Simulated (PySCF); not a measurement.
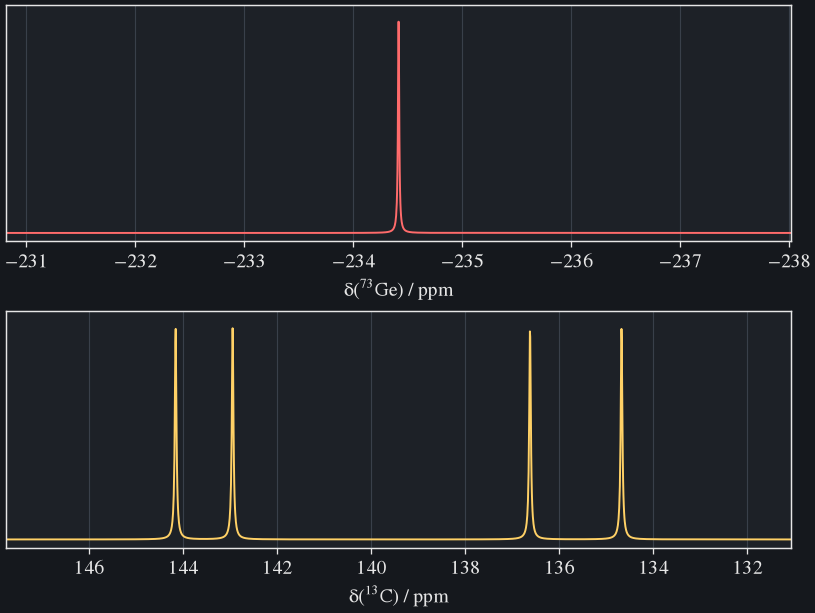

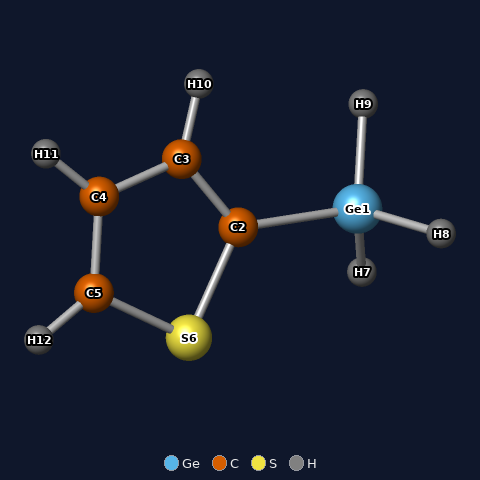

Spectrum and numbered structure of C₄H₆GeS, SMILES [GeH3][c]1cccs1, singlet. GIAO shifts, PBE0/pcSseg-1 (IEF-PCM dimethylsulfoxide) with PySCF, at a PBE0-D3(BJ)/def2-SVP geometry (no frequency check), against GeMe₄ for ⁷³Ge and TMS for ¹³C computed at the same level. fully decoupled, line heights follow the number of nuclei, widths are arbitrary (no quadrupolar broadening); values of one conformer, averaged over methyl-type rotors and exact or near symmetry.

### Where does the ⁷³Ge line lie?

At −234.4 ppm (Ge1).

### Which atoms give which ¹³C line?

| δ (ppm) | nuclei | atoms |
| --- | --- | --- |
| 144.2 | 1 | C3 |
| 142.9 | 1 | C5 |
| 136.6 | 1 | C2 |
| 134.7 | 1 | C4 |

The order of signals that lie close, as those under 2 ppm apart, is within the error of the method.

Note: relativity, spin-orbit coupling included, is left out, which matters for Ge nuclei and their neighbours.

The PBE0/pcSseg-1 NMR shielding run behind this (12 atoms in its input) needed 40 s of wall time on one thread of Intel Xeon at 2.7 GHz, with a peak memory of 0.81 GiB. The host was shared, so the time is rough.
